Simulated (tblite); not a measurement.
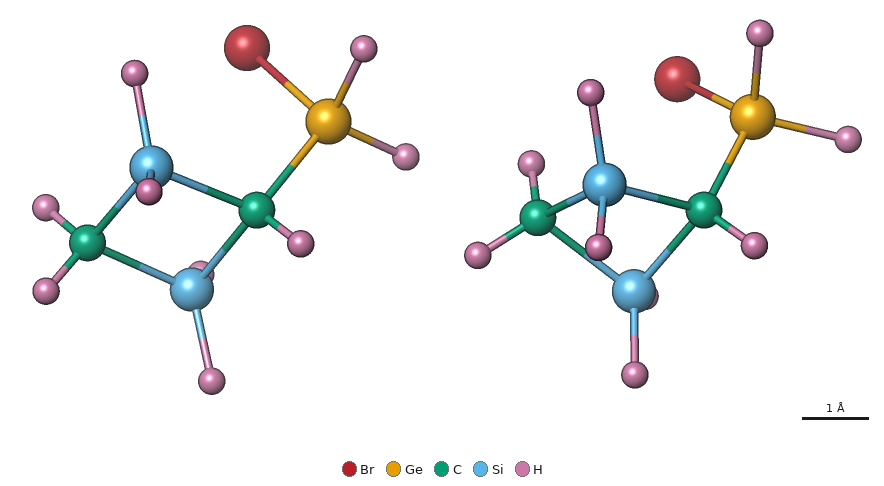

Two geometries of C2H9BrGeSi2, drawn at one scale. One is the start of a relaxation, the other its converged end. The picture is a ball-and-stick view, seen from a free direction.

These are results of GFN2-xTB geometry optimisation, gas phase in tblite, not measurements. 

Question: Which of the two is the end point?

Answer: The left one is the relaxed one. The energy falls by 12.7 kcal/mol in 89 geometry steps. The atom that moves furthest after the best rigid fit is an H atom (0.96 Å). Largest moves by element: H 0.96 Å, Br 0.72 Å, C 0.43 Å, Si 0.34 Å, Ge 0.31 Å. Near-neighbour distances that change, for instance: C–Si 1.865 → 1.930 Å, C–Ge 1.897 → 1.960 Å, C–Si 1.871 → 1.916 Å, Ge–H 1.567 → 1.524 Å. Among the angles between lasting bonds that change: H–C–H 116.4° → 106.5°, H–Si–H 118.2° → 110.2°, Si–C–Si 85.8° → 93.3°. Among other motions, torsion angles change about C–Si by about 30°, C–Si by about 25°, C–Si by about 25°.

Time and hardware: the GFN2-xTB geometry optimisation behind this (15 atoms in its input) needed 1.4 s of wall time on one thread of Arm Neoverse N1, with a peak memory of 0.18 GiB. The host was shared with other jobs.
